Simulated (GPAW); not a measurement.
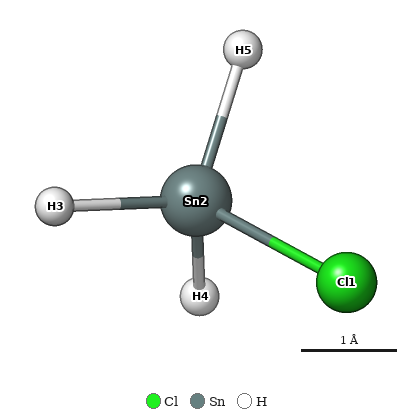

The input geometry (ball-and-stick view, seen at a tilt; atoms are numbered from 1 in the order of the input). Sticks mark near contacts.

# Run report: SnH3Cl, property calculation

System: SnH3Cl.
Method: PBE/dzp, RKS, scalar-relativistic datasets (GPAW 26.7.0).

The geometry comes from this level: PBE0-D4/def2-TZVP.

Input file (ClH3Sn_sp.py):
```python
import numpy as np
from ase.io.zmatrix import parse_zmatrix
from ase.units import Debye
from gpaw import GPAW

# Atomic positions
system = parse_zmatrix("""
Cl
Sn 1 2.333742
H 2 1.700008 1 106.05414
H 2 1.700058 3 112.6596 1 115.59198
H 2 1.699993 3 112.66156 4 128.81151
""")
system.center(vacuum=4.5)

# DFT calculator
calc = GPAW(mode="lcao", basis="dzp", h=0.18, xc="PBE", maxiter=150, txt="-")
system.calc = calc

energy = system.get_potential_energy()
print(f"Energy                  {energy:.5f} eV")
forces = system.get_forces()
print("Forces (eV/Ang)")
for symbol, f in zip(system.symbols, forces):
    print(f'{symbol:2} {f[0]:9.4f} {f[1]:9.4f} {f[2]:9.4f}')
dipole = system.get_dipole_moment() / Debye
print(f"Dipole = {np.linalg.norm(dipole):.3f} D")
homo, lumo = calc.get_homo_lumo()
print(f"HOMO = {homo:.3f} eV")
print(f"LUMO                    {lumo:.3f} eV")
print(f"Gap = {lumo - homo:.3f} eV")
```

Command:
```bash
OMP_NUM_THREADS=1 python ClH3Sn_sp.py
```

Output:
```
__  _  _
 | _ |_)|_||  |
 |__||  | ||/\| - 26.7.0

units:  Angstrom and eV
cores:  1
OpenMP: False

Versions:
  Python: 3.12.14
  ASE:    3.29.0
  Numpy:  2.5.5
  Scipy:  1.18.1
  Libxc:  7.0.0

        _gpaw.cpython-312-aarch64-linux-gnu.so

Input parameters:
  mode=LCAO(),
  basis={'default': 'dzp'},
  h=0.18,
  maxiter=150,
  xc=XC(name='PBE')
        .----------------------------.
       /|                            |
      / |                            |
     /  |                            |
    /   |                            |
   /    |                            |
  /     |                            |
 *      |                            |
 |      |                            |
 |      |                            |
 |      |             HH             |
 |      |      Cl    Sn              |
 |      |                            |
 |      |                            |
 |      |             H              |
 |      .----------------------------.
 |     /                            /
 |    /                            /
 |   /                            /
 |  /                            /
 | /                            /
 |/                            /
 *----------------------------*

Atoms  # Å, Bohr magnetons
|   | symbol |        x |        y |        z |    initial magnetic moments |
|---|--------|----------|----------|----------|-----------------------------|
| 0 |     Cl | 4.500000 | 5.316869 | 5.914917 | ( 0.0000,  0.0000,  0.0000) |
| 1 |     Sn | 6.833742 | 5.316869 | 5.914917 | ( 0.0000,  0.0000,  0.0000) |
| 2 |      H | 7.303872 | 6.950578 | 5.914917 | ( 0.0000,  0.0000,  0.0000) |
| 3 |      H | 7.303859 | 4.500049 | 4.500000 | ( 0.0000,  0.0000,  0.0000) |
| 4 |      H | 7.303925 | 4.500000 | 7.329707 | ( 0.0000,  0.0000,  0.0000) |

Unit cell  # Å
| periodic |         x |         y |         z |   lengths |    angles |
|----------|-----------|-----------|-----------|-----------|-----------|
|       no | 11.803925 |  0.000000 |  0.000000 | 11.803925 | 90.000000 |
|       no |  0.000000 | 11.450578 |  0.000000 | 11.450578 | 90.000000 |
|       no |  0.000000 |  0.000000 | 11.829707 | 11.829707 | 90.000000 |

Number of symmetries: 1
Symmetry operations  # r_c * U_cc + t_c -> r_c
|   | kind |            matrix            |
|---|------|------------------------------|
| 0 |  E   |  1, 0, 0,  0, 1, 0,  0, 0, 1 |

BZ-sampling:
  Number of BZ points: 1
  Number of IBZ points: 1

  Monkhorst-Pack size: [1, 1, 1]
  Monkhorst-Pack shift: [0, 0, 0]

K-points  # in reciprocal-cell coordinates
|   |                                coordinates |     weight |
|---|--------------------------------------------|------------|
| 0 | (  0.00000000,   0.00000000,   0.00000000) | 1.00000000 |

basis functions: 51
Spin-components: 1 (collinear spins)
Bands:           16
Projectors:      20
Spin-degeneracy: 2
Datatype:        <class 'float'>

  Storage: CPU
  Wave functions: 6_528 bytes (6_528 per core)

Parallelization:
  kpt:    1
  domain: 1
  band:   1

Density:
  Valence electrons: 24.0
  Components: 1
  Grid points: [64 64 64]
  Charge: 0.0  # |e|

Potential:
  Grid points: [64 64 64]

species:
  Cl:
    name:    Chlorine
    Z:       17.0
    valence: 7
    core:    10
    charge:  0.0  # [|e|]
    file:    Cl.PBE.gz
    compensation charges:
      type: gauss
      rc: 0.25  # [Å]
      lmax: 2
    cutoffs:
      filter: 1.40  # [Å]
      core: 1.49  # [Å]
    projectors
    | kind |    occ | energy [eV] | rcut [Å] |
    |------|--------|-------------|----------|
    |   3s |  2.000 |     -20.689 |    0.794 |
    |   3p |  5.000 |      -8.594 |    0.794 |
    |    s |        |       6.523 |    0.794 |
    |    p |        |      18.617 |    0.794 |
    |    d |        |       0.000 |    0.794 |

    LCAO basis set for Cl:
      Name: dzp
      File: Cl.dzp.basis.gz
      Number of radial functions: 5
      Number of spherical harmonics: 13
        l=0, rc=5.1719 Bohr: 3s-sz confined orbital
        l=1, rc=6.2656 Bohr: 3p-sz confined orbital
        l=0, rc=2.8281 Bohr: 3s-dz split-valence wave
        l=1, rc=3.5156 Bohr: 3p-dz split-valence wave
        l=2, rc=6.2656 Bohr: d-type Gaussian polarization
      Number of RI-basis functions 0

  Sn:
    name:    Tin
    Z:       50.0
    valence: 14
    core:    36
    charge:  0.0  # [|e|]
    file:    Sn.PBE.gz
    compensation charges:
      type: gauss
      rc: 0.38  # [Å]
      lmax: 2
    cutoffs:
      filter: 2.23  # [Å]
      core: 2.35  # [Å]
    projectors
    | kind |    occ | energy [eV] | rcut [Å] |
    |------|--------|-------------|----------|
    |   5s |  2.000 |     -10.538 |    1.201 |
    |   5p |  2.000 |      -3.696 |    1.270 |
    |   4d | 10.000 |     -25.845 |    1.185 |
    |    s |        |      16.674 |    1.201 |
    |    p |        |      23.515 |    1.270 |
    |    d |        |       1.367 |    1.185 |

    LCAO basis set for Sn:
      Name: dzp
      File: Sn.dzp.basis.gz
      Number of radial functions: 7
      Number of spherical harmonics: 23
        l=0, rc=7.1250 Bohr: 5s-sz confined orbital
        l=1, rc=9.5469 Bohr: 5p-sz confined orbital
        l=2, rc=4.0625 Bohr: 4d-sz confined orbital
        l=0, rc=4.1250 Bohr: 5s-dz split-valence wave
        l=1, rc=5.6719 Bohr: 5p-dz split-valence wave
        l=2, rc=2.5938 Bohr: 4d-dz split-valence wave
        l=2, rc=9.5469 Bohr: d-type Gaussian polarization
      Number of RI-basis functions 0

  H:
    name:    Hydrogen
    Z:       1.0
    valence: 1
    core:    0
    charge:  0.0  # [|e|]
    file:    H.PBE.gz
    compensation charges:
      type: gauss
      rc: 0.15  # [Å]
      lmax: 2
    cutoffs:
      filter: 0.85  # [Å]
      core: 0.53  # [Å]
    projectors
    | kind |    occ | energy [eV] | rcut [Å] |
    |------|--------|-------------|----------|
    |   1s |  1.000 |      -6.494 |    0.476 |
    |    s |        |      20.717 |    0.476 |
    |    p |        |       0.000 |    0.476 |

    LCAO basis set for H:
      Name: dzp
      File: H.dzp.basis.gz
      Number of radial functions: 3
      Number of spherical harmonics: 5
        l=0, rc=6.4219 Bohr: 1s-sz confined orbital
        l=0, rc=3.6094 Bohr: 1s-dz split-valence wave
        l=1, rc=6.4219 Bohr: p-type Gaussian polarization
      Number of RI-basis functions 0

Reference energy: -180603.113190  # eV

eigensolver:
  <gpaw.new.lcao.eigensolver.LCAOEigensolver object at 0xf32cb64aa240>
density mixing:
  MSR1-Mixer
  Pratt-step length: 0.05
  Maximum mixing coefficient: 0.75
  Old densities: 10
  SVD Regularization: 0.005
  Good broyden scale: 1.0
  Trust region scale: 1.0
  Backstep threshold: 4.0
  History deletion threshold: 6.0
  Fourier metric: weight=20.0, sigma=0.015

occupation numbers:
  # Zero width

FastPoissonSolver using
    Stencil: 6*3+1=19 point O(h^6) finite-difference Laplacian
    FFT axes: []
    FST axes: [np.int64(0), np.int64(1), np.int64(2)]

xc functional:
  name: PBE with 2 nearest neighbor stencil
interpolation: tri-quintic # 5. degree polynomial

        .----------------------------.
       /|                            |
      / |                            |
     /  |                            |
    /   |                            |
   /    |                            |
  /     |                            |
 *      |                            |
 |      |                            |
 |      |                            |
 |      |             HH             |
 |      |      Cl    Sn              |
 |      |                            |
 |      |                            |
 |      |             H              |
 |      .----------------------------.
 |     /                            /
 |    /                            /
 |   /                            /
 |  /                            /
 | /                            /
 |/                            /
 *----------------------------*

Atoms  # Å, Bohr magnetons
|   | symbol |        x |        y |        z |    initial magnetic moments |
|---|--------|----------|----------|----------|-----------------------------|
| 0 |     Cl | 4.500000 | 5.316869 | 5.914917 | ( 0.0000,  0.0000,  0.0000) |
| 1 |     Sn | 6.833742 | 5.316869 | 5.914917 | ( 0.0000,  0.0000,  0.0000) |
| 2 |      H | 7.303872 | 6.950578 | 5.914917 | ( 0.0000,  0.0000,  0.0000) |
| 3 |      H | 7.303859 | 4.500049 | 4.500000 | ( 0.0000,  0.0000,  0.0000) |
| 4 |      H | 7.303925 | 4.500000 | 7.329707 | ( 0.0000,  0.0000,  0.0000) |

Unit cell  # Å
| periodic |         x |         y |         z |   lengths |    angles |
|----------|-----------|-----------|-----------|-----------|-----------|
|       no | 11.803925 |  0.000000 |  0.000000 | 11.803925 | 90.000000 |
|       no |  0.000000 | 11.450578 |  0.000000 | 11.450578 | 90.000000 |
|       no |  0.000000 |  0.000000 | 11.829707 | 11.829707 | 90.000000 |

Number of symmetries: 1
Symmetry operations  # r_c * U_cc + t_c -> r_c
|   | kind |            matrix            |
|---|------|------------------------------|
| 0 |  E   |  1, 0, 0,  0, 1, 0,  0, 0, 1 |

BZ-sampling:
  Number of BZ points: 1
  Number of IBZ points: 1

  Monkhorst-Pack size: [1, 1, 1]
  Monkhorst-Pack shift: [0, 0, 0]

K-points  # in reciprocal-cell coordinates
|   |                                coordinates |     weight |
|---|--------------------------------------------|------------|
| 0 | (  0.00000000,   0.00000000,   0.00000000) | 1.00000000 |

basis functions: 51
Spin-components: 1 (collinear spins)
Bands:           16
Projectors:      20
Spin-degeneracy: 2
Datatype:        <class 'float'>

  Storage: CPU
  Wave functions: 6_528 bytes (6_528 per core)

Parallelization:
  kpt:    1
  domain: 1
  band:   1

Density:
  Valence electrons: 24.0
  Components: 1
  Grid points: [64 64 64]
  Charge: 0.0  # |e|

Potential:
  Grid points: [64 64 64]

species:
  Cl:
    name:    Chlorine
    Z:       17.0
    valence: 7
    core:    10
    charge:  0.0  # [|e|]
    file:    Cl.PBE.gz
    compensation charges:
      type: gauss
      rc: 0.25  # [Å]
      lmax: 2
    cutoffs:
      filter: 1.40  # [Å]
      core: 1.49  # [Å]
    projectors
    | kind |    occ | energy [eV] | rcut [Å] |
    |------|--------|-------------|----------|
    |   3s |  2.000 |     -20.689 |    0.794 |
    |   3p |  5.000 |      -8.594 |    0.794 |
    |    s |        |       6.523 |    0.794 |
    |    p |        |      18.617 |    0.794 |
    |    d |        |       0.000 |    0.794 |

    LCAO basis set for Cl:
      Name: dzp
      File: Cl.dzp.basis.gz
      Number of radial functions: 5
      Number of spherical harmonics: 13
        l=0, rc=5.1719 Bohr: 3s-sz confined orbital
        l=1, rc=6.2656 Bohr: 3p-sz confined orbital
        l=0, rc=2.8281 Bohr: 3s-dz split-valence wave
        l=1, rc=3.5156 Bohr: 3p-dz split-valence wave
        l=2, rc=6.2656 Bohr: d-type Gaussian polarization
      Number of RI-basis functions 0

  Sn:
    name:    Tin
    Z:       50.0
    valence: 14
    core:    36
    charge:  0.0  # [|e|]
    file:    Sn.PBE.gz
    compensation charges:
      type: gauss
      rc: 0.38  # [Å]
      lmax: 2
    cutoffs:
      filter: 2.23  # [Å]
      core: 2.35  # [Å]
    projectors
    | kind |    occ | energy [eV] | rcut [Å] |
    |------|--------|-------------|----------|
    |   5s |  2.000 |     -10.538 |    1.201 |
    |   5p |  2.000 |      -3.696 |    1.270 |
    |   4d | 10.000 |     -25.845 |    1.185 |
    |    s |        |      16.674 |    1.201 |
    |    p |        |      23.515 |    1.270 |
    |    d |        |       1.367 |    1.185 |

    LCAO basis set for Sn:
      Name: dzp
      File: Sn.dzp.basis.gz
      Number of radial functions: 7
      Number of spherical harmonics: 23
        l=0, rc=7.1250 Bohr: 5s-sz confined orbital
        l=1, rc=9.5469 Bohr: 5p-sz confined orbital
        l=2, rc=4.0625 Bohr: 4d-sz confined orbital
        l=0, rc=4.1250 Bohr: 5s-dz split-valence wave
        l=1, rc=5.6719 Bohr: 5p-dz split-valence wave
        l=2, rc=2.5938 Bohr: 4d-dz split-valence wave
        l=2, rc=9.5469 Bohr: d-type Gaussian polarization
      Number of RI-basis functions 0

  H:
    name:    Hydrogen
    Z:       1.0
    valence: 1
    core:    0
    charge:  0.0  # [|e|]
    file:    H.PBE.gz
    compensation charges:
      type: gauss
      rc: 0.15  # [Å]
      lmax: 2
    cutoffs:
      filter: 0.85  # [Å]
      core: 0.53  # [Å]
    projectors
    | kind |    occ | energy [eV] | rcut [Å] |
    |------|--------|-------------|----------|
    |   1s |  1.000 |      -6.494 |    0.476 |
    |    s |        |      20.717 |    0.476 |
    |    p |        |       0.000 |    0.476 |

    LCAO basis set for H:
      Name: dzp
      File: H.dzp.basis.gz
      Number of radial functions: 3
      Number of spherical harmonics: 5
        l=0, rc=6.4219 Bohr: 1s-sz confined orbital
        l=0, rc=3.6094 Bohr: 1s-dz split-valence wave
        l=1, rc=6.4219 Bohr: p-type Gaussian polarization
      Number of RI-basis functions 0

Reference energy: -180603.113190  # eV

eigensolver:
  <gpaw.new.lcao.eigensolver.LCAOEigensolver object at 0xf32cb4150710>
density mixing:
  MSR1-Mixer
  Pratt-step length: 0.05
  Maximum mixing coefficient: 0.75
  Old densities: 10
  SVD Regularization: 0.005
  Good broyden scale: 1.0
  Trust region scale: 1.0
  Backstep threshold: 4.0
  History deletion threshold: 6.0
  Fourier metric: weight=20.0, sigma=0.015

occupation numbers:
  # Zero width

FastPoissonSolver using
    Stencil: 6*3+1=19 point O(h^6) finite-difference Laplacian
    FFT axes: []
    FST axes: [np.int64(0), np.int64(1), np.int64(2)]

xc functional:
  name: PBE with 2 nearest neighbor stencil
interpolation: tri-quintic # 5. degree polynomial

Initialization done in: 4.068 s

convergence criteria:
- Maximum [total energy] change in last 3 cyles: 0.0005 eV / valence electron
- Maximum integral of absolute [dens]ity change: 0.0001 electrons / valence electron
- Maximum integral of absolute [eigenst]ate change: 4e-08 eV^2 / valence electron
maximum number of iterations: 150

SCF iterations
|iter     |     time |      energy | eigst |  dens |
|---------|----------|-------------|-------|-------|
|iter:   1| 00:00:05 |  -15.948051 |      c|       |
|iter:   2| 00:00:05 |  -15.816942 |      c| -1.00 |
|iter:   3| 00:00:06 |  -15.128715 |      c| -1.03 |
|iter:   4| 00:00:06 |  -15.115317 |      c| -1.68 |
|iter:   5| 00:00:07 |  -15.114691 |      c| -2.24 |
|iter:   6| 00:00:07 |  -15.114661c|      c| -2.88 |
|iter:   7| 00:00:08 |  -15.114660c|      c| -3.48 |
|iter:   8| 00:00:09 |  -15.114660c|      c| -4.05c|

Converged in 8 steps
SCF loop duration: 4.079 s (0.510 s/step)
Energy contributions relative to reference atoms: (reference = -180603.113190)

Energy contributions:
  Kinetic:          23.986477
  Coulomb:         -24.087349
  Zero:              0.078068
  External:          0.000000
  Xc:              -15.091856
  Entropy:           0.000000
  Spinorbit:         0.000000
  ----------------------------
  Free energy:     -15.114660
  Extrapolated:    -15.114660

dipole moment: (0.476356, 0.000039, 0.000033)  # |e|*Ang

Fermi level: -4.060
Eigenvalues  # (at kpt = [0.000, 0.000, 0.000])
| band index |      eig [eV] | occ [0-2] |
|------------|---------------|-----------|
|          0 |       -26.522 |     2.000 |
|        ... |               |           |
|          4 |       -26.271 |     2.000 |
|          5 |       -19.464 |     2.000 |
|          6 |       -13.025 |     2.000 |
|          7 |        -8.559 |     2.000 |
|          8 |        -8.559 |     2.000 |
|          9 |        -8.531 |     2.000 |
|         10 |        -6.867 |     2.000 |
|         11 |        -6.866 |     2.000 |
|         12 |        -1.254 |     0.000 |
|         13 |        -0.312 |     0.000 |
|         14 |         0.773 |     0.000 |
|         15 |         0.775 |     0.000 |

Gap: 5.612 eV
Transition (v -> c):
  (s=0, k=0, n=11, [0.00, 0.00, 0.00]) -> (s=0, k=0, n=12, [0.00, 0.00, 0.00])
No difference between direct/indirect transitions
vacuum-level: 0.000  # V
Energy                  -15.11466 eV

Forces  # eV/Ang
|        x |        y |        z |
|----------|----------|----------|
| -0.52451 |  0.00934 |  0.00009 |  # Cl   0
|  0.15837 | -0.01185 | -0.00078 |  # Sn   1
|  0.10463 |  0.23152 |  0.00004 |  # H    2
|  0.12897 | -0.12163 | -0.21275 |  # H    3
|  0.12914 | -0.12204 |  0.21351 |  # H    4

Force computation time: 0.186  # s
Forces (eV/Ang)
Cl   -0.5245    0.0093    0.0001
Sn    0.1584   -0.0118   -0.0008
H     0.1046    0.2315    0.0000
H     0.1290   -0.1216   -0.2128
H     0.1291   -0.1220    0.2135
Dipole = 2.288 D
HOMO = -6.866 eV
LUMO                    -1.254 eV
Gap = 5.612 eV
```

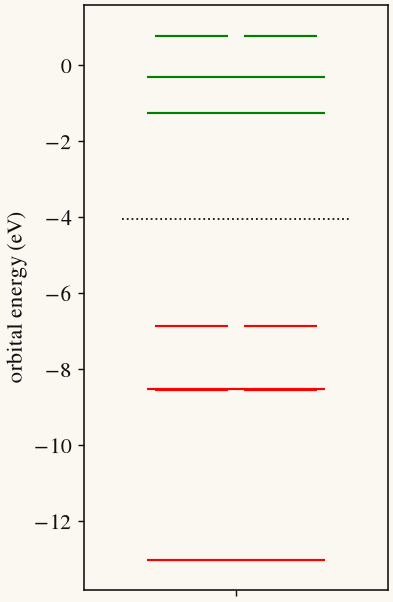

Orbital energies near the frontier; the dotted line parts filled from empty levels, and levels within 0.02 eV of each other stand side by side. Highest filled −6.87 eV, lowest empty −1.25 eV, 5.62 eV apart.

Results in brief:

| quantity | value |
| --- | --- |
| outcome | converged |
| energy relative to the program's reference atoms | −15.1147 eV |
| basis functions | 51 |
| largest force | 0.525 eV/Å |
| HOMO | −6.87 eV |
| LUMO | −1.25 eV |
| dipole moment | 2.29 D |
| hardware | 1 thread of Arm Neoverse V1, 24 GiB of memory available, shared host |
| wall time | 9 s |
| peak memory | 0.63 GiB |
